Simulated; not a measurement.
# LiOs (element-swapped structure): how the settings move a single-point run

Question: which choices in the input matter for LiOs (element-swapped structure)?

Program: an electronic-structure code. Level of theory: reference: DFT PBE, plane waves, PAW, scalar-relativistic, no spin polarisation. These are calculated values, not measurements.

## Step 1: The starting structure

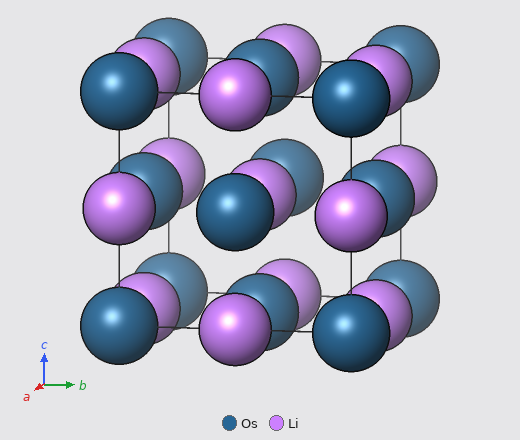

Start, viewed slightly off an axis; osmium blue, lithium purple. Atoms on the faces are drawn again on the opposite ones. The cell drawn here is the conventional one.

Structure file:

```
CELL_PARAMETERS angstrom
0.00000 2.36299 2.36299
2.36299 0.00000 2.36299
2.36299 2.36299 0.00000
ATOMIC_POSITIONS crystal
Os 0.00000 0.00000 0.00000
Li 0.50000 0.50000 0.50000
```

## Step 2: Baseline

Input file input.yaml:

```yaml
crystal:
  lattice:
    - [0.0, 2.362986, 2.362986]
    - [2.362986, 0.0, 2.362986]
    - [2.362986, 2.362986, 0.0]
  atoms:
    - { symbol: Os, position: [0.0, 0.0, 0.0] }
    - { symbol: Li, position: [0.5, 0.5, 0.5] }
  symmetry: { tolerance: 0.0003 }
kpoints:
  mp_grid: { grid: [7, 7, 7], shift: [0, 0, 0] }
magnetization:
  spin_polarized: false
scf:
  occupations: { method: fermi_dirac }
hamiltonian:
  pseudopotentials: { kind: paw }
  xc: pbe
basis:
  ecutwfc: 420
output:
  forces: true
  stress: true
  eigenvalues: true
```

On the command line:

```bash
$ dft run input.yaml --threads 1 --pin off --max-ram 2560MiB --backend cpu --events-out ev --progress --plain --runs-dir out
```

Standard output (excerpt; [...] marks lines left out):

```text
Warning: RAYON_NUM_THREADS=1 ignored (pool sized by the plan → 1); use --threads N
[...]
Pseudopotentials: kind: paw
Pseudopotential: Os, paw, valence charge 16, recommended cutoff 420 eV (normal), Os.paw
Pseudopotential: Li, paw, valence charge 3, recommended cutoff 420 eV (normal), Li.paw
Functional definition: PBE
[...]
Crystal: 2 atoms, lattice volume = 26.388 Å³
Basis set: ecut = 420 eV, 531 PW (Γ), exchange–correlation on 48×48×48 points (8 copies of the dense FFT grid, shifted against one another)
Bands: 14, of which v1, the nominal top of the filled ones, is band 10 counted from 1 (9 counted from 0)
Symmetry: 48 space group operations
Space group: Fm-3m (ITA 225), of the structure as read, at distance tolerance 8.9e-4 Å
k-points: 20 of 343
[...]
SCF iter   1: F=—  HF=-11586.379624 eV  |F-HF|=—  |Δ(HF+E_count)|=         —  Δρ=3.99e-3  dr2=1.60e-3  ethr=1.77e-3  ⟨swp⟩=4.3  Hψ=1291  notcnv=0
[...]
SCF iter   6: F=-11586.380005 eV  HF=-11586.380005 eV  |F-HF|=2.00e-11  |Δ(HF+E_count)|=   3.60e-9  Δρ=6.67e-7  dr2=5.00e-11  ethr=1.04e-10  ⟨swp⟩=2.0  Hψ=839  notcnv=0
[...]
SCF converged after 6 iterations
Free energy (F): -11586.380005 eV
[...]
E sigma→0 (E₀):  -11586.361542 eV
Entropy (-TS):   -0.036926 eV (-18.463 meV/atom)
Fermi energy:    13.941540 eV
[...]
--- Forces (eV/Å), atoms counted from 1 ---
  atom   1  Os    -0.00000000    -0.00000000    -0.00000000
  atom   2  Li     0.00000000    -0.00000000    -0.00000000
[...]
--- Stress (GPa, compression-positive) ---
       -9.127857      -0.000000       0.000000
       -0.000000      -9.127857       0.000000
        0.000000       0.000000      -9.127857
  P = ⅓ Tr σ = -9.1279 GPa (-91.279 kbar)
--- Band table (eV; the first three rows and the last of 20) ---
  k-point 0: bands = ["-71.5932", "-30.9672", "-30.9672", "-30.9672", "-30.0932", "7.2723", "12.3163", "12.3163", "12.3163", "13.3106", "13.3106", "23.9820", "23.9820", "23.9820"]
[...]
```

Wall time 0.79 s (1 thread of Intel Xeon Platinum 8488C (Sapphire Rapids), shared host); peak memory 0.33 GiB.

## Step 3: Changing settings: dr2_threshold 1.0e-05

input.yaml: that of step 2 with these lines changed.

```diff
@@ -15,2 +15,3 @@
   occupations: { method: fermi_dirac }
+  convergence: { dr2_threshold: 1.0e-05 }
 hamiltonian:
```

On the command line:

```bash
$ dft run input.yaml --threads 1 --pin off --max-ram 2560MiB --backend cpu --events-out ev --progress --plain --runs-dir out
```

Standard output (excerpt; [...] marks lines left out):

```text
Warning: scf.convergence.dr2_threshold = 1e-5 eV is looser than this run's default, which is 1e-7 eV or tighter. The error in the forces grows as the threshold's square root, so leave the key out unless less accurate forces are enough
Warning: output.stress: scf.convergence.dr2_threshold = 1e-5 eV is looser than the 2e-10 eV advised for a printed stress (1e-10 eV for each atom of the cell: 2). What an SCF threshold leaves in a stress goes as its square root, and in the free energy as the threshold itself, and one [...]
Warning: RAYON_NUM_THREADS=1 ignored (pool sized by the plan → 1); use --threads N
[...]
Pseudopotentials: kind: paw
Pseudopotential: Os, paw, valence charge 16, recommended cutoff 420 eV (normal), Os.paw
Pseudopotential: Li, paw, valence charge 3, recommended cutoff 420 eV (normal), Li.paw
Functional definition: PBE
[...]
Crystal: 2 atoms, lattice volume = 26.388 Å³
Basis set: ecut = 420 eV, 531 PW (Γ), exchange–correlation on 48×48×48 points (8 copies of the dense FFT grid, shifted against one another)
Bands: 14, of which v1, the nominal top of the filled ones, is band 10 counted from 1 (9 counted from 0)
Symmetry: 48 space group operations
Space group: Fm-3m (ITA 225), of the structure as read, at distance tolerance 8.9e-4 Å
k-points: 20 of 343
[...]
SCF iter   1: F=—  HF=-11586.379624 eV  |F-HF|=—  |Δ(HF+E_count)|=         —  Δρ=3.99e-3  dr2=1.60e-3  ethr=1.77e-3  ⟨swp⟩=4.3  Hψ=1291  notcnv=0
[...]
SCF iter   6: F=-11586.380005 eV  HF=-11586.380005 eV  |F-HF|=9.09e-12  |Δ(HF+E_count)|=   4.24e-9  Δρ=6.35e-7  dr2=4.78e-11  ethr=1.12e-10  ⟨swp⟩=1.0  Hψ=727  notcnv=0
[...]
SCF converged after 6 iterations
Free energy (F): -11586.380005 eV
[...]
E sigma→0 (E₀):  -11586.361542 eV
Entropy (-TS):   -0.036926 eV (-18.463 meV/atom)
Fermi energy:    13.941540 eV
[...]
--- Forces (eV/Å), atoms counted from 1 ---
  atom   1  Os    -0.00000000     0.00000000    -0.00000000
  atom   2  Li     0.00000000     0.00000000     0.00000000
[...]
--- Stress (GPa, compression-positive) ---
       -9.127780      -0.000000       0.000000
       -0.000000      -9.127780       0.000000
        0.000000       0.000000      -9.127780
  P = ⅓ Tr σ = -9.1278 GPa (-91.278 kbar)
--- Band table (eV; the first three rows and the last of 20) ---
  k-point 0: bands = ["-71.5932", "-30.9672", "-30.9672", "-30.9672", "-30.0932", "7.2723", "12.3163", "12.3163", "12.3163", "13.3106", "13.3106", "23.9820", "23.9820", "23.9820"]
[...]
```

It took 0.62 s on 1 thread of Intel Xeon Platinum 8488C (Sapphire Rapids), shared host; peak memory 0.3 GiB.

Energy and cycle count are those of the reference, so the change (convergence setting) left the result and the number of cycles as they were.

## Step 4: Changing settings: mp_grid.grid [5, 5, 5]

input.yaml: that of step 2 with these lines changed.

```diff
@@ -10,3 +10,3 @@
 kpoints:
-  mp_grid: { grid: [7, 7, 7], shift: [0, 0, 0] }
+  mp_grid: { grid: [5, 5, 5], shift: [0, 0, 0] }
 magnetization:
```

On the command line:

```bash
$ dft run input.yaml --threads 1 --pin off --max-ram 2560MiB --backend cpu --events-out ev --progress --plain --runs-dir out
```

Standard output (excerpt; [...] marks lines left out):

```text
Warning: RAYON_NUM_THREADS=1 ignored (pool sized by the plan → 1); use --threads N
[...]
Pseudopotentials: kind: paw
Pseudopotential: Os, paw, valence charge 16, recommended cutoff 420 eV (normal), Os.paw
Pseudopotential: Li, paw, valence charge 3, recommended cutoff 420 eV (normal), Li.paw
Functional definition: PBE
[...]
Crystal: 2 atoms, lattice volume = 26.388 Å³
Basis set: ecut = 420 eV, 531 PW (Γ), exchange–correlation on 48×48×48 points (8 copies of the dense FFT grid, shifted against one another)
Bands: 14, of which v1, the nominal top of the filled ones, is band 10 counted from 1 (9 counted from 0)
Symmetry: 48 space group operations
Space group: Fm-3m (ITA 225), of the structure as read, at distance tolerance 8.9e-4 Å
k-points: 10 of 125
[...]
SCF iter   1: F=—  HF=-11586.287671 eV  |F-HF|=—  |Δ(HF+E_count)|=         —  Δρ=3.00e-3  dr2=1.60e-3  ethr=1.77e-3  ⟨swp⟩=4.3  Hψ=646  notcnv=0
[...]
SCF iter   6: F=-11586.288057 eV  HF=-11586.288057 eV  |F-HF|=2.09e-9  |Δ(HF+E_count)|=   2.83e-7  Δρ=7.33e-6  dr2=5.57e-9  ethr=5.26e-10  ⟨swp⟩=4.8  Hψ=549  notcnv=0
[...]
SCF converged after 6 iterations
Free energy (F): -11586.288057 eV
[...]
E sigma→0 (E₀):  -11586.238644 eV
Entropy (-TS):   -0.098826 eV (-49.413 meV/atom)
Fermi energy:    14.148657 eV
[...]
--- Forces (eV/Å), atoms counted from 1 ---
  atom   1  Os    -0.00000000    -0.00000000     0.00000000
  atom   2  Li     0.00000000    -0.00000000    -0.00000000
[...]
--- Stress (GPa, compression-positive) ---
       -7.483828       0.000000       0.000000
       -0.000000      -7.483828       0.000000
       -0.000000       0.000000      -7.483828
  P = ⅓ Tr σ = -7.4838 GPa (-74.838 kbar)
--- Band table (eV; the first three rows and the last of 10) ---
  k-point 0: bands = ["-71.5757", "-30.9525", "-30.9525", "-30.9525", "-30.0794", "7.2726", "12.3222", "12.3222", "12.3222", "13.3197", "13.3197", "23.9842", "23.9842", "23.9842"]
[...]
```

Wall time 0.51 s (1 thread of Intel Xeon Platinum 8488C (Sapphire Rapids), shared host); peak memory 0.33 GiB.

Changing the k-point mesh moves the energy by +46.0 meV/atom, and the pressure goes from -9.1 to -7.5 GPa. Sampling errors of the energy have no fixed sign. The variant is not converged in its settings.

## Step 5: Variant: hubbard.sites [{species: Os, l: d, u_eff: 2.0}], hubbard.double_counting amf, ecutwfc 40.4 Ry

input.yaml: that of step 2 with these lines changed.

```diff
@@ -18,4 +18,5 @@
   xc: pbe
+  hubbard: { sites: [{ species: Os, l: d, u_eff: 2.0 }], double_counting: amf }
 basis:
-  ecutwfc: 420
+  ecutwfc: "40.4 Ry"
 output:
@@ -24 +25,5 @@
   eigenvalues: true
+  write_density: true
+  write_potential: true
+  elf: true
+  volumetric_format: npy
```

On the command line:

```bash
$ dft run input.yaml --threads 1 --pin off --max-ram 2560MiB --backend cpu --events-out ev --progress --plain --runs-dir out
```

Standard output (excerpt; [...] marks lines left out):

```text
Warning: RAYON_NUM_THREADS=1 ignored (pool sized by the plan → 1); use --threads N
Os: projections on atomic orbitals take those of the free atom [Kr 4d10 4f14] 5s2 5p6 5d6 6s2, of charge +0.00 (hamiltonian.pseudopotentials.projection_atoms); the dataset's partial waves leave at most 7.8e-5 of an orbital's norm unspanned inside its sphere
Li: projections on atomic orbitals take those of the free atom 1s2 2s1, of charge +0.00 (hamiltonian.pseudopotentials.projection_atoms); the dataset's partial waves leave at most 8.9e-11 of an orbital's norm unspanned inside its sphere
[...]
Pseudopotentials: kind: paw
Pseudopotential: Os, paw, valence charge 16, recommended cutoff 420 eV (normal), Os.paw
Pseudopotential: Li, paw, valence charge 3, recommended cutoff 420 eV (normal), Li.paw
Functional definition: PBE
[...]
Crystal: 2 atoms, lattice volume = 26.388 Å³
[...]
SCF iter   8: F=-11586.534283 eV  HF=-11586.534283 eV  |F-HF|=5.46e-12  |Δ(HF+E_count)|=   3.59e-9  Δρ=7.24e-7  dr2=3.45e-11  ethr=5.49e-12  ⟨swp⟩=3.9  Hψ=1295  notcnv=0
[...]
SCF converged after 8 iterations
Free energy (F): -11586.534283 eV
[...]
E sigma→0 (E₀):  -11586.519562 eV
Entropy (-TS):   -0.029440 eV (-14.720 meV/atom)
Fermi energy:    13.959459 eV
[...]
DFT+U double counting: amf (around mean field; hamiltonian.hubbard.double_counting)
--- Forces (eV/Å), atoms counted from 1 ---
  atom   1  Os    -0.00000000     0.00000000     0.00000000
  atom   2  Li     0.00000000     0.00000000    -0.00000000
[...]
--- Stress (GPa, compression-positive) ---
       -8.483157       0.000000       0.000000
        0.000000      -8.483157      -0.000000
       -0.000000      -0.000000      -8.483157
  P = ⅓ Tr σ = -8.4832 GPa (-84.832 kbar)
--- Band table (eV; the first three rows and the last of 20) ---
  k-point 0: bands = ["-71.6094", "-30.9797", "-30.9797", "-30.9797", "-30.0380", "7.2685", "12.5339", "12.5339", "12.5339", "12.9688", "12.9688", "24.0077", "24.0077", "24.0077"]
[...]
Occupation matrices written to <dir>
```

It took 1.9 s on 1 thread of Intel Xeon Platinum 8488C (Sapphire Rapids), shared host; peak memory 0.35 GiB.

Changing the Hubbard U and cutoff moves the energy by -77.1 meV/atom, and the pressure goes from -9.1 to -8.5 GPa. The U term adds an energy of its own, so the shift says nothing about which run is better.

## Step 6: Changing settings: hubbard.sites [{species: Os, l: d, u_eff: 4.0}], hubbard.double_counting amf

input.yaml: that of step 2 with these lines changed.

```diff
@@ -18,2 +18,3 @@
   xc: pbe
+  hubbard: { sites: [{ species: Os, l: d, u_eff: 4.0 }], double_counting: amf }
 basis:
```

On the command line:

```bash
$ dft run input.yaml --threads 1 --pin off --max-ram 2560MiB --backend cpu --events-out ev --progress --plain --runs-dir out
```

Standard output (excerpt; [...] marks lines left out):

```text
Warning: RAYON_NUM_THREADS=1 ignored (pool sized by the plan → 1); use --threads N
Os: projections on atomic orbitals take those of the free atom [Kr 4d10 4f14] 5s2 5p6 5d6 6s2, of charge +0.00 (hamiltonian.pseudopotentials.projection_atoms); the dataset's partial waves leave at most 7.8e-5 of an orbital's norm unspanned inside its sphere
Li: projections on atomic orbitals take those of the free atom 1s2 2s1, of charge +0.00 (hamiltonian.pseudopotentials.projection_atoms); the dataset's partial waves leave at most 8.9e-11 of an orbital's norm unspanned inside its sphere
[...]
Pseudopotentials: kind: paw
Pseudopotential: Os, paw, valence charge 16, recommended cutoff 420 eV (normal), Os.paw
Pseudopotential: Li, paw, valence charge 3, recommended cutoff 420 eV (normal), Li.paw
Functional definition: PBE
[...]
Crystal: 2 atoms, lattice volume = 26.388 Å³
[...]
SCF iter   7: F=-11586.779835 eV  HF=-11586.779835 eV  |F-HF|=3.17e-8  |Δ(HF+E_count)|=   2.58e-6  Δρ=1.63e-5  dr2=1.47e-8  ethr=5.26e-10  ⟨swp⟩=5.0  Hψ=1155  notcnv=0
[...]
SCF converged after 7 iterations
Free energy (F): -11586.779835 eV
[...]
E sigma→0 (E₀):  -11586.767121 eV
Entropy (-TS):   -0.025427 eV (-12.714 meV/atom)
Fermi energy:    14.172751 eV
[...]
DFT+U double counting: amf (around mean field; hamiltonian.hubbard.double_counting)
--- Forces (eV/Å), atoms counted from 1 ---
  atom   1  Os    -0.00000000     0.00000000    -0.00000000
  atom   2  Li     0.00000000    -0.00000000    -0.00000000
[...]
--- Stress (GPa, compression-positive) ---
       -7.100454      -0.000000       0.000000
       -0.000000      -7.100454       0.000000
       -0.000000      -0.000000      -7.100454
  P = ⅓ Tr σ = -7.1005 GPa (-71.005 kbar)
--- Band table (eV; the first three rows and the last of 20) ---
  k-point 0: bands = ["-71.6300", "-31.0008", "-31.0008", "-31.0008", "-29.9973", "7.2656", "12.4842", "12.4842", "12.8354", "12.8354", "12.8354", "24.0264", "24.0264", "24.0264"]
[...]
Occupation matrices written to <dir>
```

It took 1.5 s on 1 thread of Intel Xeon Platinum 8488C (Sapphire Rapids), shared host; peak memory 0.33 GiB.

Changing the Hubbard U moves the energy by -199.9 meV/atom, and the pressure goes from -9.1 to -7.1 GPa. The U term adds an energy of its own, so the shift says nothing about which run is better. Cost: 7 SCF cycles against 6.

## Step 7: Comparison

```csv
run,ending,energy change,pressure (GPa),gap (eV),force (eV/Å),cycles,time
reference,converged,0,-9.1,0.00,0.00,6,0.79 s
1: dr2_threshold 1.0e-05,converged,0.0 meV/atom,-9.1,0.00,0.00,6,0.62 s
"2: mp_grid.grid [5, 5, 5]",converged,+46.0 meV/atom,-7.5,0.00,0.00,6,0.51 s
"3: hubbard.sites [{species: Os, l: d, u_eff: 2.0}], hubbard.double_counting amf, ecutwfc 40.4 Ry",converged,-77.1 meV/atom (U changed: no physical gain or loss),-8.5,0.00,0.00,8,1.9 s
"4: hubbard.sites [{species: Os, l: d, u_eff: 4.0}], hubbard.double_counting amf",converged,-199.9 meV/atom (U changed: no physical gain or loss),-7.1,0.00,0.00,7,1.5 s
```

Times don't compare one to one where runs were asked for different outputs or read a saved state (see the inputs); cycles may leave out searches for a lower state.

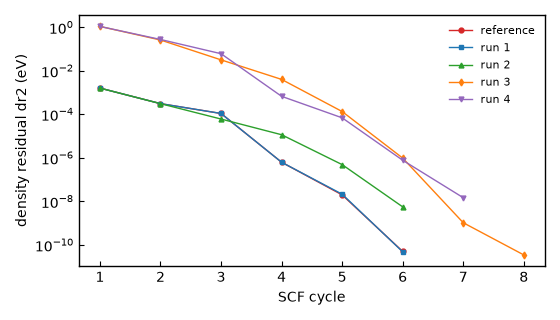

Residual by cycle in the longest SCF loop of each run; runs are numbered as in the table.

**Reading.** Of the converged runs whose energies compare with the reference's, «mp_grid.grid [5, 5, 5]» moves the energy most (+46.0 meV/atom). A changed U is a change of model: its shifts are not errors of convergence.

The reference is no final answer either: it is run without spin, though an odd electron count or open d shells could carry moments; its mesh is coarse for a cell with so small a gap or none; the structure is made up and not relaxed.
